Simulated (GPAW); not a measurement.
**Run report: C$_{2}$H$_{4}$SSi, spin states calculation (part 1 of 3)**

System: C$_{2}$H$_{4}$SSi.
Method: LDA (PW92)/szp(dzp), scalar-relativistic datasets (GPAW 26.7.0).

The geometry comes from this level: GFN2-xTB.

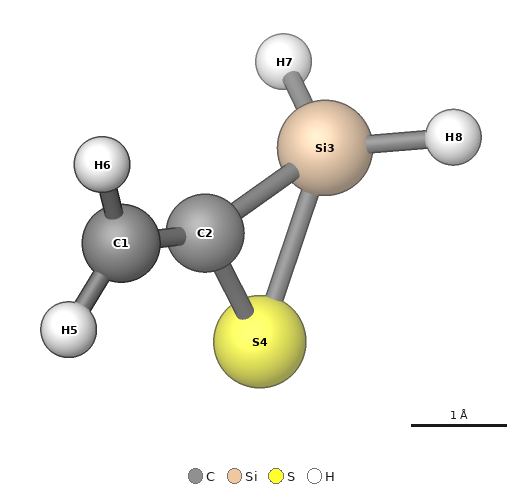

*The structure (ball-and-stick view, seen at a tilt; atoms are numbered from 1 in the order of the input).*

**Input file (spin.py)**
```python
from ase.io.zmatrix import parse_zmatrix
from gpaw import GPAW

# Set up the molecule
atoms = parse_zmatrix("""
C
C 1 1.315554
Si 2 1.842121 1 153.93421
S 2 1.791147 1 132.80458 3 179.62848
H 1 1.07824 2 122.0623 4 -0.1139
H 1 1.077866 5 117.05521 2 179.92571
H 3 1.448443 2 119.16974 1 -81.02256
H 3 1.448201 7 119.10811 2 -161.37274
""")
atoms.center(vacuum=5.0)

energies = {}
for name, charge, unpaired in [("singlet", 0, 0), ("triplet", 0, 2)]:
    atoms.set_initial_magnetic_moments([unpaired / len(atoms)] * len(atoms))
    dft = GPAW(mode="lcao",
               maxiter=80,
               charge=charge,
               xc="LDA",
               occupations={"name": "fermi-dirac", "width": 0.0, "fixmagmom": unpaired > 0},
               h=0.28,
               basis="szp(dzp)",
               symmetry="off",
               txt="-")
    atoms.calc = dft
    energies[name] = atoms.get_potential_energy()
    print(f'{name:10} {energies[name]:12.5f} eV')

lowest = min(energies, key=energies.get)
for name, e in energies.items():
    print(f'{name:10} {e - energies[lowest]:8.3f} eV above the lowest')
```

Launch command:
```bash
python spin.py
```

**What the program printed**
```
__  _  _
 | _ |_)|_||  |
 |__||  | ||/\| - 26.7.0

units:  Angstrom and eV
cores:  1
OpenMP: False

Versions:
  Python: 3.12.14
  ASE:    3.29.0
  Numpy:  2.5.5
  Scipy:  1.18.1
  Libxc:  7.0.0

        _gpaw.cpython-312-aarch64-linux-gnu.so

Input parameters:
  mode=LCAO(),
  basis={'default': 'szp(dzp)'},
  charge=0.0,
  h=0.28,
  maxiter=80,
  occupations=Occupations(name='fermi-dirac', width=0.0, fixmagmom=False),
  symmetry=Symmetry(point_group=False, time_reversal=False),
  xc=XC(name='LDA')
         .----------------------------------.
        /|                                  |
       / |                                  |
      /  |                                  |
     /   |                                  |
    /    |                                  |
   /     |                                  |
  /      |                                  |
 *       |                                  |
 |       |                  H               |
 |       |                                  |
 |       |        HC  C    Si               |
 |       |       H      S   H               |
 |       |                                  |
 |       |                                  |
 |       .----------------------------------.
 |      /                                  /
 |     /                                  /
 |    /                                  /
 |   /                                  /
 |  /                                  /
 | /                                  /
 |/                                  /
 *----------------------------------*

Atoms  # Å, Bohr magnetons
|   | symbol |        x |        y |        z |    initial magnetic moments |
|---|--------|----------|----------|----------|-----------------------------|
| 0 |      C | 5.572374 | 6.314093 | 6.249258 | ( 0.0000,  0.0000,  0.0000) |
| 1 |      C | 6.887928 | 6.314093 | 6.249258 | ( 0.0000,  0.0000,  0.0000) |
| 2 |     Si | 8.542687 | 7.123526 | 6.249258 | ( 0.0000,  0.0000,  0.0000) |
| 3 |      S | 8.105012 | 5.000000 | 6.257779 | ( 0.0000,  0.0000,  0.0000) |
| 4 |      H | 5.000000 | 5.400325 | 6.253366 | ( 0.0000,  0.0000,  0.0000) |
| 5 |      H | 5.019129 | 7.239126 | 6.243854 | ( 0.0000,  0.0000,  0.0000) |
| 6 |      H | 9.090132 | 7.611017 | 5.000000 | ( 0.0000,  0.0000,  0.0000) |
| 7 |      H | 9.081555 | 7.623136 | 7.497175 | ( 0.0000,  0.0000,  0.0000) |

Unit cell  # Å
| periodic |         x |         y |         z |   lengths |    angles |
|----------|-----------|-----------|-----------|-----------|-----------|
|       no | 14.090132 |  0.000000 |  0.000000 | 14.090132 | 90.000000 |
|       no |  0.000000 | 12.623136 |  0.000000 | 12.623136 | 90.000000 |
|       no |  0.000000 |  0.000000 | 12.497175 | 12.497175 | 90.000000 |

Number of symmetries: 1
Symmetry operations  # r_c * U_cc + t_c -> r_c
|   | kind |            matrix            |
|---|------|------------------------------|
| 0 |  E   |  1, 0, 0,  0, 1, 0,  0, 0, 1 |

BZ-sampling:
  Number of BZ points: 1
  Number of IBZ points: 1

  Monkhorst-Pack size: [1, 1, 1]
  Monkhorst-Pack shift: [0, 0, 0]

K-points  # in reciprocal-cell coordinates
|   |                                coordinates |     weight |
|---|--------------------------------------------|------------|
| 0 | (  0.00000000,   0.00000000,   0.00000000) | 1.00000000 |

basis functions: 52
Spin-components: 1 (collinear spins)
Bands:           18
Projectors:      32
Spin-degeneracy: 2
Datatype:        <class 'float'>

  Storage: CPU
  Wave functions: 7_488 bytes (7_488 per core)

Parallelization:
  kpt:    1
  domain: 1
  band:   1

Density:
  Valence electrons: 22.0
  Components: 1
  Grid points: [52 44 44]
  Charge: 0.0  # |e|

Potential:
  Grid points: [52 44 44]

species:
  C:
    name:    Carbon
    Z:       6.0
    valence: 4
    core:    2
    charge:  0.0  # [|e|]
    file:    C.LDA.gz
    compensation charges:
      type: gauss
      rc: 0.20  # [Å]
      lmax: 2
    cutoffs:
      filter: 1.14  # [Å]
      core: 1.14  # [Å]
    projectors
    | kind |    occ | energy [eV] | rcut [Å] |
    |------|--------|-------------|----------|
    |   2s |  2.000 |     -13.639 |    0.635 |
    |   2p |  2.000 |      -5.414 |    0.635 |
    |    s |        |      13.573 |    0.635 |
    |    p |        |      21.797 |    0.635 |
    |    d |        |       0.000 |    0.635 |

    LCAO basis set for C:
      Name: szp(dzp)
      File: C.dzp.basis.gz
      Number of radial functions: 3
      Number of spherical harmonics: 9
        l=0, rc=5.5469 Bohr: 2s-sz confined orbital
        l=1, rc=6.6719 Bohr: 2p-sz confined orbital
        l=2, rc=6.6719 Bohr: d-type Gaussian polarization
      Number of RI-basis functions 0

  Si:
    name:    Silicon
    Z:       14.0
    valence: 4
    core:    10
    charge:  0.0  # [|e|]
    file:    Si.LDA.gz
    compensation charges:
      type: gauss
      rc: 0.33  # [Å]
      lmax: 2
    cutoffs:
      filter: 1.86  # [Å]
      core: 2.06  # [Å]
    projectors
    | kind |    occ | energy [eV] | rcut [Å] |
    |------|--------|-------------|----------|
    |   3s |  2.000 |     -10.878 |    1.058 |
    |   3p |  2.000 |      -4.162 |    1.058 |
    |    s |        |      16.334 |    1.058 |
    |    p |        |      23.049 |    1.058 |
    |    d |        |       0.000 |    1.058 |

    LCAO basis set for Si:
      Name: szp(dzp)
      File: Si.dzp.basis.gz
      Number of radial functions: 3
      Number of spherical harmonics: 9
        l=0, rc=6.8594 Bohr: 3s-sz confined orbital
        l=1, rc=9.0625 Bohr: 3p-sz confined orbital
        l=2, rc=9.0625 Bohr: d-type Gaussian polarization
      Number of RI-basis functions 0

  S:
    name:    Sulfur
    Z:       16.0
    valence: 6
    core:    10
    charge:  0.0  # [|e|]
    file:    S.LDA.gz
    compensation charges:
      type: gauss
      rc: 0.24  # [Å]
      lmax: 2
    cutoffs:
      filter: 1.77  # [Å]
      core: 1.66  # [Å]
    projectors
    | kind |    occ | energy [eV] | rcut [Å] |
    |------|--------|-------------|----------|
    |   3s |  2.000 |     -17.278 |    0.974 |
    |   3p |  4.000 |      -7.106 |    0.979 |
    |    s |        |       9.933 |    0.974 |
    |    p |        |      20.105 |    0.979 |
    |    d |        |       0.000 |    0.900 |

    LCAO basis set for S:
      Name: szp(dzp)
      File: S.dzp.basis.gz
      Number of radial functions: 3
      Number of spherical harmonics: 9
        l=0, rc=5.5156 Bohr: 3s-sz confined orbital
        l=1, rc=6.9375 Bohr: 3p-sz confined orbital
        l=2, rc=6.9375 Bohr: d-type Gaussian polarization
      Number of RI-basis functions 0

  H:
    name:    Hydrogen
    Z:       1.0
    valence: 1
    core:    0
    charge:  0.0  # [|e|]
    file:    H.LDA.gz
    compensation charges:
      type: gauss
      rc: 0.15  # [Å]
      lmax: 2
    cutoffs:
      filter: 0.85  # [Å]
      core: 0.53  # [Å]
    projectors
    | kind |    occ | energy [eV] | rcut [Å] |
    |------|--------|-------------|----------|
    |   1s |  1.000 |      -6.353 |    0.476 |
    |    s |        |      20.858 |    0.476 |
    |    p |        |       0.000 |    0.476 |

    LCAO basis set for H:
      Name: szp(dzp)
      File: H.dzp.basis.gz
      Number of radial functions: 2
      Number of spherical harmonics: 4
        l=0, rc=6.4219 Bohr: 1s-sz confined orbital
        l=1, rc=6.4219 Bohr: p-type Gaussian polarization
      Number of RI-basis functions 0

Reference energy: -20769.418035  # eV

eigensolver:
  <gpaw.new.lcao.eigensolver.LCAOEigensolver object at 0xf26533378ec0>
density mixing:
  MSR1-Mixer
  Pratt-step length: 0.05
  Maximum mixing coefficient: 0.75
  Old densities: 10
  SVD Regularization: 0.005
  Good broyden scale: 1.0
  Trust region scale: 1.0
  Backstep threshold: 4.0
  History deletion threshold: 6.0
  Fourier metric: weight=20.0, sigma=0.015

occupation numbers:
  # Zero width

FastPoissonSolver using
    Stencil: 6*3+1=19 point O(h^6) finite-difference Laplacian
    FFT axes: []
    FST axes: [np.int64(1), np.int64(2), np.int64(0)]

xc functional:
  name: None
interpolation: tri-quintic # 5. degree polynomial

         .----------------------------------.
        /|                                  |
       / |                                  |
      /  |                                  |
     /   |                                  |
    /    |                                  |
   /     |                                  |
  /      |                                  |
 *       |                                  |
 |       |                  H               |
 |       |                                  |
 |       |        HC  C    Si               |
 |       |       H      S   H               |
 |       |                                  |
 |       |                                  |
 |       .----------------------------------.
 |      /                                  /
 |     /                                  /
 |    /                                  /
 |   /                                  /
 |  /                                  /
 | /                                  /
 |/                                  /
 *----------------------------------*

Atoms  # Å, Bohr magnetons
|   | symbol |        x |        y |        z |    initial magnetic moments |
|---|--------|----------|----------|----------|-----------------------------|
| 0 |      C | 5.572374 | 6.314093 | 6.249258 | ( 0.0000,  0.0000,  0.0000) |
| 1 |      C | 6.887928 | 6.314093 | 6.249258 | ( 0.0000,  0.0000,  0.0000) |
| 2 |     Si | 8.542687 | 7.123526 | 6.249258 | ( 0.0000,  0.0000,  0.0000) |
| 3 |      S | 8.105012 | 5.000000 | 6.257779 | ( 0.0000,  0.0000,  0.0000) |
| 4 |      H | 5.000000 | 5.400325 | 6.253366 | ( 0.0000,  0.0000,  0.0000) |
| 5 |      H | 5.019129 | 7.239126 | 6.243854 | ( 0.0000,  0.0000,  0.0000) |
| 6 |      H | 9.090132 | 7.611017 | 5.000000 | ( 0.0000,  0.0000,  0.0000) |
| 7 |      H | 9.081555 | 7.623136 | 7.497175 | ( 0.0000,  0.0000,  0.0000) |

Unit cell  # Å
| periodic |         x |         y |         z |   lengths |    angles |
|----------|-----------|-----------|-----------|-----------|-----------|
|       no | 14.090132 |  0.000000 |  0.000000 | 14.090132 | 90.000000 |
|       no |  0.000000 | 12.623136 |  0.000000 | 12.623136 | 90.000000 |
|       no |  0.000000 |  0.000000 | 12.497175 | 12.497175 | 90.000000 |

Number of symmetries: 1
Symmetry operations  # r_c * U_cc + t_c -> r_c
|   | kind |            matrix            |
|---|------|------------------------------|
| 0 |  E   |  1, 0, 0,  0, 1, 0,  0, 0, 1 |

BZ-sampling:
  Number of BZ points: 1
  Number of IBZ points: 1

  Monkhorst-Pack size: [1, 1, 1]
  Monkhorst-Pack shift: [0, 0, 0]

K-points  # in reciprocal-cell coordinates
|   |                                coordinates |     weight |
|---|--------------------------------------------|------------|
| 0 | (  0.00000000,   0.00000000,   0.00000000) | 1.00000000 |

basis functions: 52
Spin-components: 1 (collinear spins)
Bands:           18
Projectors:      32
Spin-degeneracy: 2
Datatype:        <class 'float'>

  Storage: CPU
  Wave functions: 7_488 bytes (7_488 per core)

Parallelization:
  kpt:    1
  domain: 1
  band:   1

Density:
  Valence electrons: 22.0
  Components: 1
  Grid points: [52 44 44]
  Charge: 0.0  # |e|

Potential:
  Grid points: [52 44 44]

species:
  C:
    name:    Carbon
    Z:       6.0
    valence: 4
    core:    2
    charge:  0.0  # [|e|]
    file:    C.LDA.gz
    compensation charges:
      type: gauss
      rc: 0.20  # [Å]
      lmax: 2
    cutoffs:
      filter: 1.14  # [Å]
      core: 1.14  # [Å]
    projectors
    | kind |    occ | energy [eV] | rcut [Å] |
    |------|--------|-------------|----------|
    |   2s |  2.000 |     -13.639 |    0.635 |
    |   2p |  2.000 |      -5.414 |    0.635 |
    |    s |        |      13.573 |    0.635 |
    |    p |        |      21.797 |    0.635 |
    |    d |        |       0.000 |    0.635 |
```

The GPAW run behind this (8 atoms in its input) took 23 s (wall time) on one thread of Arm Neoverse V2. The host was shared, so the time is rough.
